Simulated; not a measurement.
# Calculations on SnH5O3Cl

### Relaxation

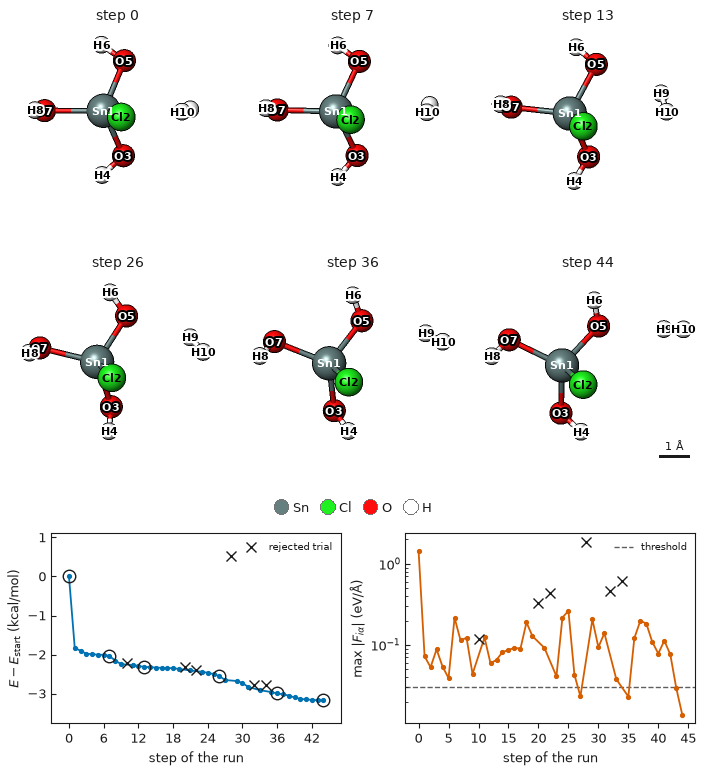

Frames of a relaxation of SnH$_{5}$O$_{3}$Cl, marked on the history of the run. The picture is a ball-and-stick view, seen face on.

The run was meant to prepare an end point of a later path (reaction) calculation, from a guessed geometry; whether the relaxed structure still is that end point isn't judged here.

These are results of RKS PBE-D4/def2-SVP, not measurements. Set-up: no spin polarisation; force threshold 0.03 eV/Å; at most 50 steps.

> Describe the path.

The energy falls by 3.18 kcal/mol in 38 accepted moves (44 points after the start). The largest force component goes from 1.4 to 0.014 eV/Å. The line search rejected the trial steps at points 10, 20, 22, 28, 32, 34 of the run, counted from 0. The forces were under the threshold at step 27 (counted from 0), but the run went on from there. H10 moves most after the best rigid fit: 1.47 Å. Largest moves by element: H 1.47 Å, O 1.16 Å, Cl 0.78 Å, Sn 0.47 Å. Some distances before and after: H9–H10 0.722 → 0.770 Å, Sn1–Cl2 2.398 → 2.369 Å, Sn1–O7 2.002 → 1.991 Å. Bond angles that change, for instance: Cl2–Sn1–O7 106.0° → 110.6°, Cl2–Sn1–O3 112.1° → 108.4°, O5–Sn1–O7 109.9° → 106.5°. Among other motions, groups turn about Sn1–O3 by about 125°, Sn1–O7 by about 55°, Sn1–O5 by about 45°. The run took 55 s on 4 threads of Intel(R) Xeon(R) Platinum 8259CL CPU @ 2.50GHz (Skylake/Cascade Lake), with other jobs on the host, peak memory 0.19 GiB. From step 0 to 7: H10 moves most (0.35 Å), energy −2.04 kcal/mol. From step 7 to 13: H9 moves most (0.42 Å), energy −0.28 kcal/mol. From step 13 to 26: H10 moves most (0.32 Å), energy −0.24 kcal/mol. From step 26 to 36: O3 moves most (0.44 Å), energy −0.44 kcal/mol. From step 36 to 44: H10 moves most (0.46 Å), energy −0.18 kcal/mol.

```json
{"step": "0", "E − E(0), kcal/mol": "0.00", "largest force component, eV/Å": "1.4485", "note": ""}
{"step": "1", "E − E(0), kcal/mol": "-1.83", "largest force component, eV/Å": "0.0722", "note": ""}
{"step": "2", "E − E(0), kcal/mol": "-1.90", "largest force component, eV/Å": "0.0531", "note": ""}
{"step": "3", "E − E(0), kcal/mol": "-1.98", "largest force component, eV/Å": "0.0881", "note": ""}
{"step": "4", "E − E(0), kcal/mol": "-1.99", "largest force component, eV/Å": "0.0540", "note": ""}
{"step": "5", "E − E(0), kcal/mol": "-2.00", "largest force component, eV/Å": "0.0389", "note": ""}
{"step": "6", "E − E(0), kcal/mol": "-2.01", "largest force component, eV/Å": "0.2165", "note": ""}
{"step": "7", "E − E(0), kcal/mol": "-2.04", "largest force component, eV/Å": "0.1137", "note": ""}
{"step": "8", "E − E(0), kcal/mol": "-2.15", "largest force component, eV/Å": "0.1225", "note": ""}
{"step": "9", "E − E(0), kcal/mol": "-2.25", "largest force component, eV/Å": "0.0438", "note": ""}
{"step": "10", "E − E(0), kcal/mol": "-2.21", "largest force component, eV/Å": "0.1167", "note": "rejected"}
{"step": "12", "E − E(0), kcal/mol": "-2.30", "largest force component, eV/Å": "0.0592", "note": ""}
{"step": "14", "E − E(0), kcal/mol": "-2.33", "largest force component, eV/Å": "0.0814", "note": ""}
{"step": "15", "E − E(0), kcal/mol": "-2.33", "largest force component, eV/Å": "0.0866", "note": ""}
{"step": "17", "E − E(0), kcal/mol": "-2.35", "largest force component, eV/Å": "0.0900", "note": ""}
{"step": "19", "E − E(0), kcal/mol": "-2.37", "largest force component, eV/Å": "0.1281", "note": ""}
{"step": "21", "E − E(0), kcal/mol": "-2.41", "largest force component, eV/Å": "0.0918", "note": ""}
{"step": "23", "E − E(0), kcal/mol": "-2.44", "largest force component, eV/Å": "0.0410", "note": ""}
{"step": "24", "E − E(0), kcal/mol": "-2.47", "largest force component, eV/Å": "0.2173", "note": ""}
{"step": "26", "E − E(0), kcal/mol": "-2.55", "largest force component, eV/Å": "0.0430", "note": ""}
{"step": "28", "E − E(0), kcal/mol": "0.52", "largest force component, eV/Å": "1.8685", "note": "rejected"}
{"step": "30", "E − E(0), kcal/mol": "-2.73", "largest force component, eV/Å": "0.0936", "note": ""}
{"step": "31", "E − E(0), kcal/mol": "-2.83", "largest force component, eV/Å": "0.1396", "note": ""}
{"step": "33", "E − E(0), kcal/mol": "-2.91", "largest force component, eV/Å": "0.0376", "note": ""}
{"step": "35", "E − E(0), kcal/mol": "-2.96", "largest force component, eV/Å": "0.0230", "note": ""}
{"step": "37", "E − E(0), kcal/mol": "-3.02", "largest force component, eV/Å": "0.1986", "note": ""}
{"step": "39", "E − E(0), kcal/mol": "-3.10", "largest force component, eV/Å": "0.1083", "note": ""}
{"step": "40", "E − E(0), kcal/mol": "-3.14", "largest force component, eV/Å": "0.0783", "note": ""}
{"step": "42", "E − E(0), kcal/mol": "-3.16", "largest force component, eV/Å": "0.0762", "note": ""}
{"step": "44", "E − E(0), kcal/mol": "-3.18", "largest force component, eV/Å": "0.0137", "note": ""}
```

Limits of the set-up: the start holds two separate molecules, 2.6 Å apart at their closest, whose relative position is a soft coordinate.

### Relaxation

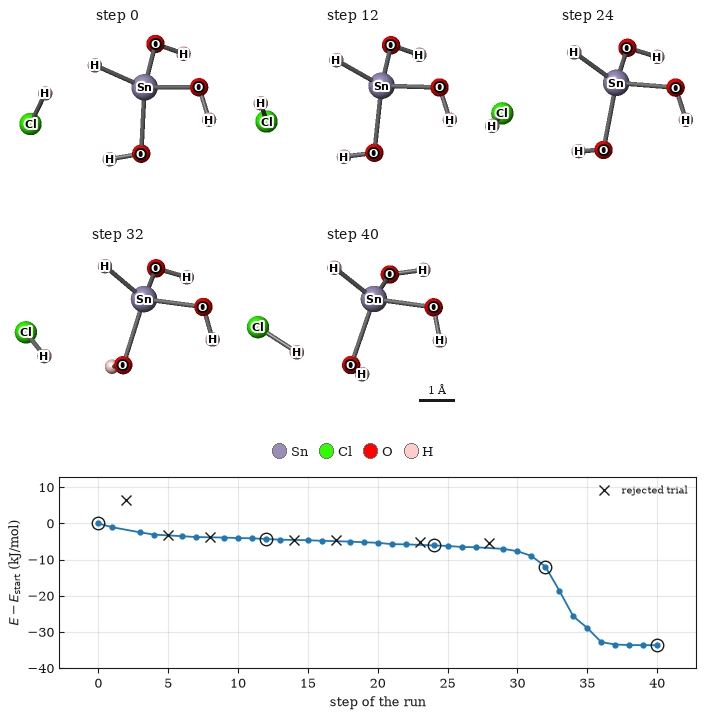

Frames of a relaxation of SnH₅O₃Cl, marked on the history of the run. Style: ball-and-stick. Shown from a free direction.

The run was meant to prepare an end point of a later path (reaction) calculation, from a guessed geometry; whether the relaxed structure still is that end point isn't judged here.

Computed with an electronic-structure code, RKS PBE-D4/def2-SVP. Set-up: no spin polarisation; force threshold 0.03 eV/Å; at most 50 steps.

What happens along the run?

Answer. After 33 accepted moves (40 points after the start) the energy has fallen by 33.6 kJ/mol. Largest force component: 0.68 eV/Å at the start, 0.011 eV/Å at the end. The line search rejected the trial steps at points 2, 5, 8, 14, 17, 23, 28 of the run, counted from 0. An H atom moves most after the best rigid fit: 1.31 Å. By element the largest moves are H 1.31 Å, O 0.81 Å, Cl 0.58 Å, Sn 0.28 Å. Some distances before and after: Cl–Sn 3.610 → 3.546 Å, O–Sn 2.001 → 2.050 Å, H–Sn 1.740 → 1.706 Å, Cl–H 1.343 → 1.355 Å. Among the angles between lasting bonds that change: O–Sn–H 103.4° → 115.9°, O–Sn–O 113.2° → 104.2°, O–Sn–H 115.6° → 111.8°. Among other motions, groups turn about O–Sn by about 105°, O–Sn by about 60°. The run took 55 s on 4 threads of Intel(R) Xeon(R) Platinum 8259CL CPU @ 2.50GHz (Skylake/Cascade Lake) (shared host), peak memory 0.19 GiB. From step 0 to 12: an H atom moves most (0.63 Å), energy −4.28 kJ/mol. From step 12 to 24: an H atom moves most (0.64 Å), energy −1.78 kJ/mol. From step 24 to 32: an H atom moves most (0.68 Å), energy −5.84 kJ/mol. From step 32 to 40: the Cl atom moves most (0.61 Å), energy −21.7 kJ/mol.

### Path

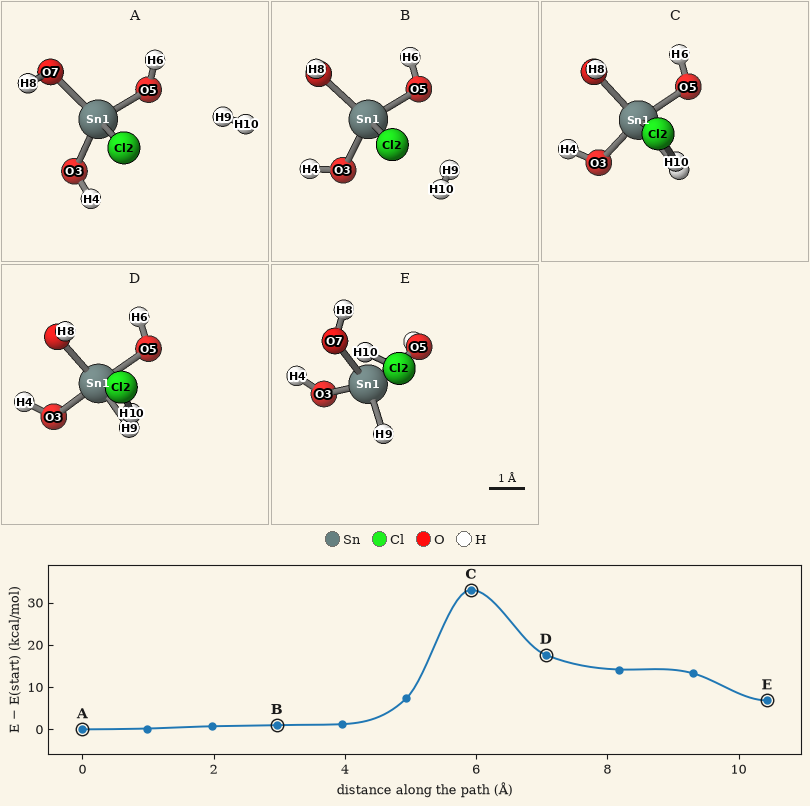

A search for the minimum-energy path of SnH5O3Cl, made up at the start of SnH3O3Cl and H₂ by the nudged elastic band. Images are numbered from 0 (start) to 10 (end). Frames A to E are images 0, 3, 6, 7, 10. The picture is a ball-and-stick view, seen at a tilt.

Theory: RKS PBE-D4/def2-SVP. Run with 9 movable images; climbing image; force threshold 0.05 eV/Å; iteration limit 60; starting path through a guess of the saddle point.

Describe the mechanism and the energy profile.

Breaking: H9–H10 (0.77 → 1.04 at the top → 3.07 Å), Sn1–Cl2 (2.37 → 2.77 at the top → 3.55 Å). Forming: Cl2–H10 (4.18 → 1.59 at the top → 1.36 Å), Sn1–H9 (3.67 → 1.93 at the top → 1.71 Å). The energy climbs by 33.0 kcal/mol to image 6 and then falls by 26.2 kcal/mol, so the end point sits at +6.8 kcal/mol. The band converged in 21 iterations. The largest component of the band force went from 26 to 0.04 eV/Å. The climbing image converged on the top of the path. Its vibrational analysis gives one imaginary mode (858i cm⁻¹), as a transition state must have.

Limits of the set-up: the start holds two separate molecules, 2.4 Å apart at their closest, whose relative position is a soft coordinate.

Cost: 3.4 min on 4 threads of Intel(R) Xeon(R) Platinum 8259CL CPU @ 2.50GHz (Skylake/Cascade Lake), on a shared host, peak memory 0.2 GiB.
